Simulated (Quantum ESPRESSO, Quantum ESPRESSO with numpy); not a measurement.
# Carriers in CdF2 (invented, CdI2 type), part 5 of 5

How do electrons and holes move in CdF2 (invented, CdI2 type)? Find the band edges, their curvature and the transport coefficients against doping.

Quantum ESPRESSO 7.5; DFT PBE, scalar-relativistic, plane waves, GBRV ultrasoft pseudopotentials.

So far, gap on the ground-state mesh (eV): step 2 (a first look on a coarse mesh) 3.17; step 3 (relaxation) 3.25. The relaxed cell has a = 3.547, c = 4.636 Å (conventional setting).

## 7. Effective masses

Central differences along 13 directions give the curvature at each extremum. Two step lengths are used, which the caption names.

The input, bands.in:

```
&control
  verbosity = 'high'
   calculation = 'bands'
   prefix = 'x'
   outdir = './tmp'
   pseudo_dir = './pseudo'
/
&system
  nbnd = 22
   ibrav = 0
   nat = 3
   ntyp = 2
   ecutwfc = 45.0
   ecutrho = 270.0
   occupations = 'fixed'
/
&electrons
  diago_full_acc = .true.
  diago_thr_init = 1.0d-9
   conv_thr = 1.0d-12
   mixing_beta = 0.7
   electron_maxstep = 100
/
ATOMIC_SPECIES
 Cd    112.4140  Cd.upf
 F      18.9984  F.upf
CELL_PARAMETERS angstrom
     3.546731474    0.000000000    0.000000000
    -1.773365737    3.071559557    0.000000000
     0.000000000    0.000000000    4.636120192
ATOMIC_POSITIONS crystal
 Cd     0.000000000   0.000000000   0.000000000
 F      0.333333333   0.666666667   0.216182014
 F      0.666666667   0.333333333   0.783817986
K_POINTS crystal
 159
   0.000000000  0.000000000  0.000000000 1
   0.004515839 -0.002257919  0.000000000 1
   0.000000000  0.003910831  0.000000000 1
   0.000000000  0.000000000  0.005902892 1
   0.003193180  0.001168785  0.000000000 1
   0.003193180 -0.004361965  0.000000000 1
   0.003193180 -0.001596590  0.004173975 1
   0.003193180 -0.001596590 -0.004173975 1
      [... 151 more points cut here ...]
```

Launch:

```
> OMP_NUM_THREADS=1 mpirun -n 4 pw.x -nk 4 -in bands.in > bands.out
```

What it wrote:

```text
[banner, memory and clock lines left out]
Program PWSCF v.7.5

     Atomic positions and unit cell read from directory:
     ./tmp/x.save/

     Message from routine setup:
     using ibrav=0 with symmetry is DISCOURAGED, use correct ibrav instead

     G-vector sticks info

     bravais-lattice index     =            0
     lattice parameter (alat)  =       6.7024  a.u.
     unit-cell volume          =     340.8306 (a.u.)^3
     number of atoms/cell      =            3
     number of atomic types    =            2
     number of electrons       =        26.00
     number of Kohn-Sham states=           22
     kinetic-energy cutoff     =      45.0000  Ry
     charge density cutoff     =     270.0000  Ry
     Exchange-correlation=  SLA  PW   PBX  PBC
                           (   1   4   3   4   0   0   0)

     celldm(1)=   6.702351  celldm(2)=   0.000000  celldm(3)=   0.000000
     celldm(4)=   0.000000  celldm(5)=   0.000000  celldm(6)=   0.000000

     crystal axes: (cart. coord. in units of alat)
               a(1) = (   1.000000   0.000000   0.000000 )
               a(2) = (  -0.500000   0.866025   0.000000 )
               a(3) = (   0.000000   0.000000   1.307153 )

     reciprocal axes: (cart. coord. in units 2 pi/alat)
               b(1) = (  1.000000  0.577350 -0.000000 )
               b(2) = (  0.000000  1.154701  0.000000 )
               b(3) = (  0.000000 -0.000000  0.765021 )

     PseudoPot. # 1 for Cd read from file:
     ./pseudo/Cd.upf
     Pseudo is Ultrasoft + core correction, Zval = 12.0
     Using radial grid of  889 points,  6 beta functions with:
                l(1) =   0
                l(2) =   0
                l(3) =   1
                l(4) =   1
                l(5) =   2
                l(6) =   2
     Q(r) pseudized with  6 coefficients,  rinner =    1.000   1.000   1.000
                                                       1.000   1.000

     PseudoPot. # 2 for F  read from file:
     ./pseudo/F.upf
     Pseudo is Ultrasoft, Zval =  7.0
     Using radial grid of  799 points,  4 beta functions with:
                l(1) =   0
                l(2) =   0
                l(3) =   1
                l(4) =   1
     Q(r) pseudized with  8 coefficients,  rinner =    0.950   0.950   0.950

     atomic species   valence    mass     pseudopotential
     Cd               12.00   112.41400     Cd( 1.00)
     F                 7.00    18.99840     F ( 1.00)

     12 Sym. Ops., with inversion, found

   Cartesian axes

     site n.     atom                  positions (alat units)
         1        Cd     tau(   1) = (   0.0000000   0.0000000   0.0000000  )
         2        F      tau(   2) = (  -0.0000000   0.5773503   0.2825829  )
         3        F      tau(   3) = (   0.5000000   0.2886751   1.0245699  )

   Crystallographic axes

     site n.     atom                  positions (cryst. coord.)
         1        Cd     tau(   1) = (  0.0000000  0.0000000  0.0000000  )
         2        F      tau(   2) = (  0.3333333  0.6666667  0.2161820  )
         3        F      tau(   3) = (  0.6666667  0.3333333  0.7838180  )

     number of k points=   159
                       cart. coord. in units 2pi/alat
        k(    1) = (   0.0000000   0.0000000   0.0000000), wk =   0.0125786
        k(    2) = (   0.0045158   0.0000000   0.0000000), wk =   0.0125786
        k(    3) = (   0.0000000   0.0045158   0.0000000), wk =   0.0125786
        k(    4) = (   0.0000000   0.0000000   0.0045158), wk =   0.0125786
        k(    5) = (   0.0031932   0.0031932   0.0000000), wk =   0.0125786
        k(    6) = (   0.0031932  -0.0031932   0.0000000), wk =   0.0125786
        [...]

                       cryst. coord.
        k(    1) = (   0.0000000   0.0000000   0.0000000), wk =   0.0125786
        k(    2) = (   0.0045158  -0.0022579   0.0000000), wk =   0.0125786
        k(    3) = (   0.0000000   0.0039108   0.0000000), wk =   0.0125786
        k(    4) = (   0.0000000   0.0000000   0.0059029), wk =   0.0125786
        k(    5) = (   0.0031932   0.0011688   0.0000000), wk =   0.0125786
        k(    6) = (   0.0031932  -0.0043620   0.0000000), wk =   0.0125786
        [...]

     Dense  grid:    25539 G-vectors     FFT dimensions: (  36,  36,  45)

     Smooth grid:    13867 G-vectors     FFT dimensions: (  30,  30,  40)

     Dynamical RAM for                 wfc:       0.58 MB

     Dynamical RAM for     wfc (w. buffer):       0.58 MB

     Dynamical RAM for           str. fact:       0.78 MB

     Dynamical RAM for           local pot:       0.00 MB

     Dynamical RAM for          nlocal pot:       0.90 MB

     Dynamical RAM for                qrad:       2.64 MB

     Dynamical RAM for          rho,v,vnew:       2.50 MB

     Dynamical RAM for           G-vectors:       1.57 MB

     Dynamical RAM for          h,s,v(r/c):       0.09 MB

     Dynamical RAM for          <psi|beta>:       0.01 MB

     Dynamical RAM for                 psi:       1.17 MB

     Dynamical RAM for                hpsi:       1.17 MB

     Dynamical RAM for                spsi:       1.17 MB

     Dynamical RAM for      wfcinit/wfcrot:       1.18 MB

     Dynamical RAM for           addusdens:      18.61 MB

     The potential is recalculated from file :
     ./tmp/x.save/charge-density

     negative rho (up, down):  2.247E-02 0.000E+00
     Starting wfcs are   17 randomized atomic wfcs +    5 random wfcs

     Band Structure Calculation
     Davidson diagonalization with overlap

     Computing kpt #:     1  of    40 on this pool

     Computing kpt #:     2  of    40 on this pool

     Computing kpt #:     3  of    40 on this pool

     Computing kpt #:     4  of    40 on this pool

     Computing kpt #:     5  of    40 on this pool

     Computing kpt #:     6  of    40 on this pool

     Computing kpt #:     7  of    40 on this pool

     Computing kpt #:     8  of    40 on this pool

     Computing kpt #:     9  of    40 on this pool

     Computing kpt #:    10  of    40 on this pool

     Computing kpt #:    11  of    40 on this pool

     Computing kpt #:    12  of    40 on this pool

     Computing kpt #:    13  of    40 on this pool

     Computing kpt #:    14  of    40 on this pool

     Computing kpt #:    15  of    40 on this pool

     Computing kpt #:    16  of    40 on this pool

[...]
Computing kpt #:    33  of    40 on this pool

     Computing kpt #:    34  of    40 on this pool

     Computing kpt #:    35  of    40 on this pool

     Computing kpt #:    36  of    40 on this pool

     Computing kpt #:    37  of    40 on this pool

     Computing kpt #:    38  of    40 on this pool

     Computing kpt #:    39  of    40 on this pool

     Computing kpt #:    40  of    40 on this pool

     ethr =  1.00E-09,  avg # of iterations = 36.3

     End of band structure calculation

          k = 0.0000 0.0000 0.0000 (  1729 PWs)   bands (ev):

   -18.5715 -18.0641  -3.7800  -3.7800  -3.4345  -2.8040  -2.8040   0.0144
     0.4950   0.4950   1.1298   1.6199   1.6199   4.9344  10.8067  14.5291
    16.5025  16.5025  21.1097  21.5426  22.1369  22.1369

          k = 0.0045 0.0000 0.0000 (  1729 PWs)   bands (ev):

   -18.5715 -18.0641  -3.7799  -3.7799  -3.4344  -2.8041  -2.8041   0.0142
     0.4949   0.4950   1.1298   1.6197   1.6198   4.9349  10.8071  14.5291
    16.5011  16.5026  21.1112  21.5338  22.1371  22.1460

          k = 0.0000 0.0045 0.0000 (  1729 PWs)   bands (ev):

   -18.5715 -18.0641  -3.7799  -3.7799  -3.4344  -2.8041  -2.8041   0.0142
     0.4949   0.4950   1.1298   1.6197   1.6198   4.9349  10.8071  14.5291
    16.5011  16.5026  21.1112  21.5338  22.1371  22.1460

          k = 0.0000 0.0000 0.0045 (  1729 PWs)   bands (ev):

   -18.5715 -18.0641  -3.7800  -3.7800  -3.4344  -2.8040  -2.8040   0.0144
     0.4950   0.4950   1.1296   1.6199   1.6199   4.9348  10.8058  14.5301
    16.5026  16.5026  21.1094  21.5433  22.1363  22.1363

     [... levels at further points cut ...]
          k = 0.0261-0.6034-0.0261 (  1735 PWs)   bands (ev):

   -18.2924 -18.2195  -3.4476  -3.4225  -2.8932  -2.6885  -2.6422  -0.9206
    -0.5059  -0.2896   0.4465   1.3572   1.6679   8.8144  10.7639  13.9919
    15.2614  16.1959  16.7716  17.6284  20.8666  24.2220

     XML data file, pseudopotentials, collected wavefunctions
```

It took 16 s on 4 MPI ranks of Arm Neoverse V2, shared host; peak memory 0.09 GiB; 62 s of CPU time.

Numbers from this step:

- gap: 3.255 eV
- least direct gap at the extrema: 3.314 eV

Principal masses from central differences at 0.008 and 0.03 1/Å; none where several bands meet, where no mass tensor could be fitted or where the gap at the point is too small for a parabola; 0.04 and 0.08 1/Å away from Γ, extrapolated to zero step, since the plane-wave count jumps with k. Band extrema:

| band | point | k1 | k2 | k3 | valleys in the zone | degeneracy | E - E_VBM (eV) | direct gap there (eV) | m1 (m_e) | m2 (m_e) | m3 (m_e) | DOS mass of one valley (m_e) | conductivity mass (m_e) | non-parabolicity (1/eV) |
| --- | --- | --- | --- | --- | --- | --- | --- | --- | --- | --- | --- | --- | --- | --- |
| conduction | Γ | 0 | 0 | 0 | 1 | 1 | 3.255 | 3.314 | 0.471 | 0.471 | 0.642 | 0.522 | 0.517 | - |
| valence | A | 0 | 0 | -0.5 | 1 | 2 | 0 | 4.595 | - | - | - | - | - | - |
| valence | M | 0 | -0.5 | 0 | 3 | 1 | -0.0026 | 7.169 | 1.05 | 5.68 | 13.2 | 4.29 | 2.49 | - |

Cartesian directions of the cell. Directional masses, by row:

| band | point | branch from the edge | offset from the edge (eV) | m along 100 (m_e) | m along 010 (m_e) | m along 001 (m_e) | m along 110 (m_e) | m along 101 (m_e) | m along 011 (m_e) | m along 111 (m_e) |
| --- | --- | --- | --- | --- | --- | --- | --- | --- | --- | --- |
| conduction | Γ | 1 | 0 | 0.471 | 0.471 | 0.642 | 0.471 | 0.543 | 0.543 | 0.517 |
| valence | A | 1 | 0 | 4.44 | 4.44 | 12.4 | 4.44 | 7.3 | 13.8 | 4.47 |
| valence | A | 2 | 0 | 0.989 | 0.989 | 12.4 | 0.989 | 1.78 | 1.6 | 1.53 |
| valence | M | 1 | 0 | 1.05 | 8.52 | 7.43 | 1.87 | 1.84 | 13.1 | 2.72 |

Band alignment, in eV, zero at the valence-band maximum:

|  | energy (eV) |
| --- | --- |
| conduction Γ | 3.25 |
| valence A | 0.00 |
| valence A | 0.00 |
| valence M | 0.00 |

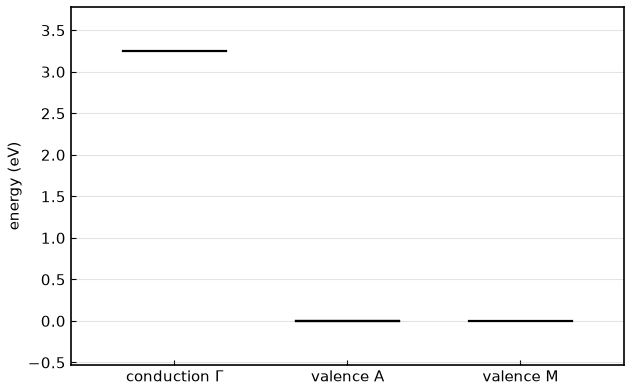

Band alignment.

The refined gap is 3.255 eV, within a few meV of the value on the ground-state mesh.

## 8. Boltzmann transport at constant relaxation time

The bands are interpolated by star functions and summed on a fine mesh. With rigid bands and one relaxation time τ, the Seebeck coefficient is free of τ and the conductivities scale with it.

This step: DFT PBE, scalar-relativistic, plane waves, GBRV ultrasoft pseudopotentials (Quantum ESPRESSO with numpy post-processing).

This step gave:

* hole density-of-states mass at 300 K: 18.1 m_e, all valleys
* electron density-of-states mass at 300 K: 0.527 m_e, all valleys; rough where light
* gap used: 3.255 eV

Rigid bands, constant relaxation time; rows that the mesh does not resolve are left out; y agrees with x. Transport, by row, the first 40 of 48 rows:

| T (K) | doping (cm^-3, + holes) | mu - E_VBM (eV) | S x (uV/K) | S z (uV/K) | sigma/tau x (1/(Ω m s)) | sigma/tau z (1/(Ω m s)) | kappa_e/tau x (W/(m K s)) | kappa_e/tau z (W/(m K s)) | S² sigma/tau x (W/(m K² s)) | S² sigma/tau z (W/(m K² s)) | R_H, B along z (cm³/C) | Lorenz number (1e-8 V²/K²) | conductivity mass (m_e) | minority/majority carriers | mean S with tau ~ 1/DOS (uV/K) |
| --- | --- | --- | --- | --- | --- | --- | --- | --- | --- | --- | --- | --- | --- | --- | --- |
| 300 | -1.00e21 | 3.878 | -17.7 | -16 | 4.97e19 | 3.30e19 | 3.63e14 | 2.40e14 | 1.56e10 | 8.47e9 | -0.00625 | 2.43 | 0.639 | 1.40e-65 | -8 |
| 300 | -3.00e20 | 3.55 | -36.7 | -35.5 | 1.64e19 | 1.15e19 | 1.17e14 | 8.19e13 | 2.20e10 | 1.45e10 | -0.0208 | 2.38 | 0.574 | 1.50e-59 | -21 |
| 300 | -1.00e20 | 3.397 | -72.3 | -71.2 | 5.68e18 | 4.08e18 | 3.83e13 | 2.74e13 | 2.97e10 | 2.07e10 | -0.0625 | 2.25 | 0.547 | 1.70e-56 | -46.9 |
| 300 | -3.00e19 | 3.311 | -139.1 | -137.8 | 1.74e18 | 1.27e18 | 1.07e13 | 7.70e12 | 3.37e10 | 2.41e10 | -0.208 | 2.04 | 0.534 | 1.50e-54 | -100.8 |
| 300 | -1.00e19 | 3.265 | -219.8 | -219.2 | 5.86e17 | 4.27e17 | 3.38e12 | 2.43e12 | 2.83e10 | 2.05e10 | -0.623 | 1.92 | 0.529 | 2.70e-53 | -177.9 |
| 300 | -3.00e18 | 3.228 | -318.2 | -317.7 | 1.76e17 | 1.28e17 | 9.90e11 | 7.13e11 | 1.78e10 | 1.30e10 | -2.07 | 1.87 | 0.527 | 3.90e-52 | -274.7 |
| 300 | -1.00e18 | 3.197 | -411.2 | -410.8 | 5.88e16 | 4.28e16 | 3.28e11 | 2.36e11 | 9.94e9 | 7.23e9 | -6.22 | 1.85 | 0.527 | 3.70e-51 | -367.2 |
| 300 | -1.00e17 | 3.137 | -608.9 | -608.5 | 5.88e15 | 4.29e15 | 3.26e10 | 2.35e10 | 2.18e9 | 1.59e9 | -62.2 | 1.84 | 0.527 | 3.80e-49 | -564.6 |
| 300 | 1.00e17 | 0.2551 | 1051 | 1058 | 8.25e14 | 1.65e14 | 3.18e9 | 8.02e8 | 9.12e8 | 1.85e8 | 50.9 | 1.31 | 4.66 | 3.90e-49 | 994.2 |
| 300 | 1.00e18 | 0.1956 | 852.6 | 859.8 | 8.25e15 | 1.65e15 | 3.18e10 | 8.02e9 | 6.00e9 | 1.22e9 | 5.09 | 1.31 | 4.66 | 3.90e-51 | 795.8 |
| 300 | 3.00e18 | 0.1672 | 757.9 | 765.2 | 2.48e16 | 4.95e15 | 9.54e10 | 2.41e10 | 1.42e10 | 2.90e9 | 1.7 | 1.31 | 4.66 | 4.30e-52 | 701.1 |
| 300 | 1.00e19 | 0.1361 | 654.2 | 661.5 | 8.25e16 | 1.65e16 | 3.18e11 | 8.02e10 | 3.53e10 | 7.22e9 | 0.509 | 1.32 | 4.66 | 3.90e-53 | 597.4 |
| 300 | 3.00e19 | 0.1076 | 559.6 | 566.9 | 2.47e17 | 4.94e16 | 9.53e11 | 2.40e11 | 7.74e10 | 1.59e10 | 0.17 | 1.32 | 4.66 | 4.30e-54 | 502.9 |
| 300 | 1.00e20 | 0.0762 | 456.1 | 463.6 | 8.21e17 | 1.64e17 | 3.17e12 | 8.00e11 | 1.71e11 | 3.53e10 | 0.051 | 1.32 | 4.68 | 3.80e-55 | 399.8 |
| 300 | 3.00e20 | 0.0471 | 362.3 | 370.2 | 2.44e18 | 4.88e17 | 9.44e12 | 2.39e12 | 3.20e11 | 6.69e10 | 0.017 | 1.32 | 4.72 | 4.10e-56 | 306.7 |
| 300 | 1.00e21 | 0.0137 | 261.4 | 270.5 | 7.87e18 | 1.57e18 | 3.07e13 | 7.84e12 | 5.38e11 | 1.15e11 | 0.00518 | 1.33 | 4.88 | 3.40e-57 | 208.7 |
| 600 | -1.00e21 | 3.874 | -34.9 | -31.9 | 4.95e19 | 3.28e19 | 7.10e14 | 4.66e14 | 6.04e10 | 3.34e10 | -0.00624 | 2.38 | 0.641 | 1.80e-32 | -16.3 |
| 600 | -3.00e20 | 3.542 | -71.5 | -69.4 | 1.62e19 | 1.14e19 | 2.20e14 | 1.52e14 | 8.30e10 | 5.47e10 | -0.0208 | 2.25 | 0.579 | 3.80e-29 | -44 |
| 600 | -1.00e20 | 3.382 | -130.1 | -128.1 | 5.61e18 | 4.00e18 | 6.96e13 | 4.91e13 | 9.50e10 | 6.57e10 | -0.0625 | 2.06 | 0.555 | 2.50e-27 | -92.7 |
| 600 | -3.00e19 | 3.278 | -216.7 | -214.8 | 1.71e18 | 1.23e18 | 1.98e13 | 1.41e13 | 8.03e10 | 5.68e10 | -0.208 | 1.92 | 0.545 | 6.30e-26 | -171.5 |
| 600 | -1.00e19 | 3.209 | -305.8 | -304 | 5.74e17 | 4.14e17 | 6.46e12 | 4.59e12 | 5.36e10 | 3.82e10 | -0.624 | 1.87 | 0.542 | 7.20e-25 | -258.1 |
| 600 | -3.00e18 | 3.142 | -407.5 | -405.7 | 1.72e17 | 1.24e17 | 1.92e12 | 1.36e12 | 2.86e10 | 2.05e10 | -2.08 | 1.85 | 0.54 | 8.70e-24 | -358.9 |
| 600 | -1.00e18 | 3.084 | -501.6 | -499.8 | 5.75e16 | 4.15e16 | 6.39e11 | 4.54e11 | 1.45e10 | 1.04e10 | -6.24 | 1.84 | 0.54 | 8.00e-23 | -452.8 |
| 600 | -1.00e17 | 2.964 | -699.8 | -698 | 5.75e15 | 4.15e15 | 6.38e10 | 4.53e10 | 2.82e9 | 2.02e9 | -62.4 | 1.84 | 0.54 | 8.10e-21 | -650.8 |
| 600 | 1.00e17 | 0.5725 | 1116 | 1151 | 5.33e14 | 1.26e14 | 3.03e9 | 1.19e9 | 6.64e8 | 1.66e8 | 71 | 1.01 | 7.1 | 8.10e-21 | - |
| 600 | 1.00e18 | 0.4534 | 917.8 | 952.3 | 5.33e15 | 1.26e15 | 3.03e10 | 1.19e10 | 4.49e9 | 1.14e9 | 7.1 | 1.01 | 7.1 | 8.10e-23 | 915.7 |
| 600 | 3.00e18 | 0.3966 | 823.1 | 857.7 | 1.60e16 | 3.76e15 | 9.08e10 | 3.58e10 | 1.08e10 | 2.77e9 | 2.37 | 1.01 | 7.1 | 9.00e-24 | 821 |
| 600 | 1.00e19 | 0.3343 | 719.4 | 753.9 | 5.33e16 | 1.26e16 | 3.03e11 | 1.19e11 | 2.76e10 | 7.13e9 | 0.71 | 1.01 | 7.1 | 8.10e-25 | 717.3 |
| 600 | 3.00e19 | 0.2775 | 624.7 | 659.3 | 1.60e17 | 3.76e16 | 9.07e11 | 3.58e11 | 6.23e10 | 1.64e10 | 0.237 | 1.01 | 7.1 | 9.00e-26 | 622.7 |
| 600 | 1.00e20 | 0.2151 | 521 | 555.6 | 5.32e17 | 1.25e17 | 3.02e12 | 1.19e12 | 1.44e11 | 3.87e10 | 0.0711 | 1.02 | 7.11 | 8.10e-27 | 519.3 |
| 600 | 3.00e20 | 0.1578 | 426.4 | 461.3 | 1.59e18 | 3.75e17 | 9.06e12 | 3.58e12 | 2.88e11 | 7.98e10 | 0.0238 | 1.02 | 7.15 | 8.90e-28 | 425.4 |
| 600 | 1.00e21 | 0.0938 | 322.9 | 358.7 | 5.20e18 | 1.24e18 | 3.01e13 | 1.19e13 | 5.42e11 | 1.59e11 | 0.00723 | 1.03 | 7.27 | 7.80e-29 | 324.5 |
| 900 | -1.00e21 | 3.867 | -52.1 | -47.4 | 4.93e19 | 3.25e19 | 1.03e15 | 6.66e14 | 1.34e11 | 7.28e10 | -0.00625 | 2.32 | 0.645 | 2.50e-21 | -25 |
| 900 | -3.00e20 | 3.529 | -102.7 | -99.5 | 1.61e19 | 1.12e19 | 3.10e14 | 2.11e14 | 1.69e11 | 1.11e11 | -0.0208 | 2.13 | 0.586 | 6.50e-19 | -66.5 |
| 900 | -1.00e20 | 3.355 | -173.3 | -170.4 | 5.53e18 | 3.91e18 | 9.87e13 | 6.83e13 | 1.66e11 | 1.14e11 | -0.0625 | 1.97 | 0.565 | 1.80e-17 | -129.7 |
| 900 | -3.00e19 | 3.228 | -266.8 | -264.1 | 1.68e18 | 1.20e18 | 2.87e13 | 1.99e13 | 1.20e11 | 8.35e10 | -0.208 | 1.88 | 0.556 | 3.10e-16 | -218.5 |
| 900 | -1.00e19 | 3.132 | -358.3 | -355.7 | 5.62e17 | 4.02e17 | 9.44e12 | 6.58e12 | 7.22e10 | 5.08e10 | -0.625 | 1.85 | 0.554 | 3.20e-15 | -308.5 |
| 900 | -3.00e18 | 3.035 | -461 | -458.3 | 1.69e17 | 1.21e17 | 2.82e12 | 1.96e12 | 3.59e10 | 2.54e10 | -2.08 | 1.84 | 0.553 | 3.80e-14 | -410.5 |
| 900 | -1.00e18 | 2.949 | -555.3 | -552.6 | 5.63e16 | 4.03e16 | 9.39e11 | 6.54e11 | 1.74e10 | 1.23e10 | -6.25 | 1.84 | 0.553 | 3.40e-13 | -504.7 |
| 900 | -1.00e17 | 2.77 | -753.6 | -750.9 | 5.64e15 | 4.03e15 | 9.38e10 | 6.54e10 | 3.20e9 | 2.27e9 | -62.5 | 1.84 | 0.553 | 3.40e-11 | -702.9 |

Mean of the diagonal. The Seebeck coefficient by p-type doping:

| p-type doping (cm^-3) | 300 K (μV/K) | 600 K (μV/K) | 900 K (μV/K) |
| --- | --- | --- | --- |
| 1.0e17 | 1053 | 1128 | 1160 |
| 1.0e18 | 855 | 929 | 962 |
| 3.0e18 | 760 | 835 | 867 |
| 1.0e19 | 657 | 731 | 763 |
| 3.0e19 | 562 | 636 | 669 |
| 1.0e20 | 459 | 532 | 565 |
| 3.0e20 | 365 | 438 | 470 |
| 1.0e21 | 264 | 335 | 366 |

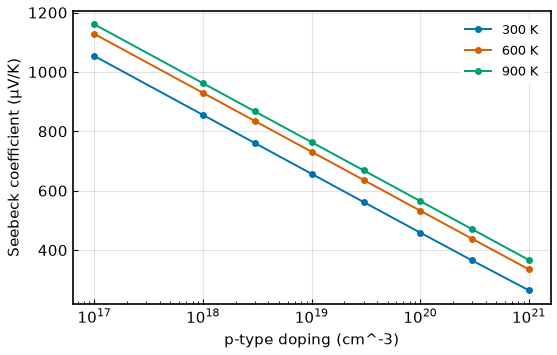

Seebeck coefficient, plotted against p-type doping.

The density of states has structure finer than the step of the table below, so its rows give means over 0.25 eV, whole bins alone (the curve runs from -1.5 to 4.74 eV). Peaks (eV: height): -1.220: 6.59, -0.340: 9.69, -0.100: 17.9.

Density of states against energy, zero at the valence-band maximum; means over each step:

| energy (eV) | density of states (states/eV/cell) |
| --- | --- |
| -1.25 | 4.73 |
| -1.00 | 3.45 |
| -0.75 | 2.28 |
| -0.50 | 4.09 |
| -0.25 | 7.20 |
| 0.00 | 4.76 |
| 0.25 | 0 |
| 0.50 | 0 |
| 0.75 | 0 |
| 1.00 | 0 |
| 1.25 | 0 |
| 1.50 | 0 |
| 1.75 | 0 |
| 2.00 | 0 |
| 2.25 | 0 |
| 2.50 | 0 |
| 2.75 | 0 |
| 3.00 | 0 |
| 3.25 | 0.0152 |
| 3.50 | 0.0716 |
| 3.75 | 0.114 |
| 4.00 | 0.155 |
| 4.25 | 0.202 |
| 4.50 | 0.269 |

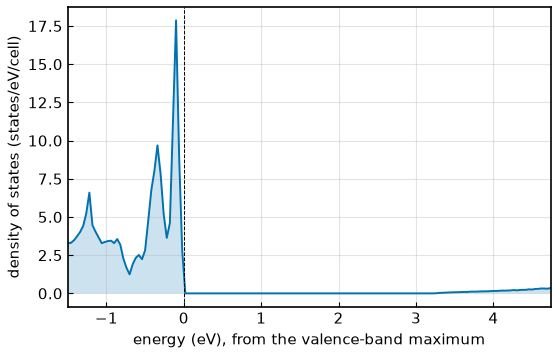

Density of states, plotted against energy.

Settings: bands on 18×18×10 points, 1877 star functions (5 a point), sums on 90×90×60; no shift of the gap.

The thermal density-of-states mass of electrons, 0.53 mₑ, agrees with 0.52 mₑ from the curvature and the valley count.

## 9. What came out

```yaml
gap: 3.255 eV, indirect
valence_band_maximum: A
conduction_band_minimum: Γ
electron_masses_m: 0.471, 0.471, 0.642
hole_masses_along_100_from_the_top_branch_down_m: 4.44, 0.989
hole_masses_along_001_from_the_top_branch_down_m: 12.4, 12.4
seebeck_coefficient_at_300_k_n_type_1e19_cm_minus3_x_y_z: -220, -220, -219 µV/K
seebeck_coefficient_at_300_k_p_type_1e19_cm_minus3_x_y_z: 654, 654, 662 µV/K
```

CdF2 (invented, CdI2 type) has an indirect gap of 3.25 eV at this level, from A to Γ, with conductivity masses of 0.52 mₑ (from the curvature) for electrons and 4.7 mₑ (thermal average) for holes. The valence top is 2-fold degenerate, so holes have several branches whose masses depend on direction. At 1e20 cm⁻³ and 300 K the power factor over τ is larger for holes, by a factor of 4.7; equal relaxation times are assumed, which favours heavy bands. Between 1e17 and 1e18 cm⁻³ the Seebeck coefficient of holes falls by 198 µV/K, the (k/e) ln 10 = 198 µV/K a decade of a non-degenerate gas. At 300 K and 1e18 cm⁻³ the holes give a Lorenz number of 1.31e-8 V²/K², against 1.86e-8 for one parabolic band: bands that are flat along one direction or narrow against kT pull it down (1.49e-8 in two dimensions). Holes this heavy tend to trap themselves as small polarons, for which band transport fails. Holes in wide-gap halides tend to trap themselves and hop, and such crystals are hard to dope, so the p-type rows are formal. Semilocal functionals usually give gaps that are too small, and light masses that are too light along with them. Spin–orbit coupling is left out, which can shift and split bands of the heavier elements. The structure was built on a prototype and is not known to exist; its stability against other structures was not tested.

[Launcher and loader lines and one remark on files are left out of these logs.]

[Logs are printed without paths, hosts, clocks, repeated set-up lines and the standing remarks that a program may print on its own settings, such as how far it seeks lower states.]

[Hosts, paths, dates, database ids (printed as entryN), source tags and the programs' standing remarks are cut or masked in the printed files.]
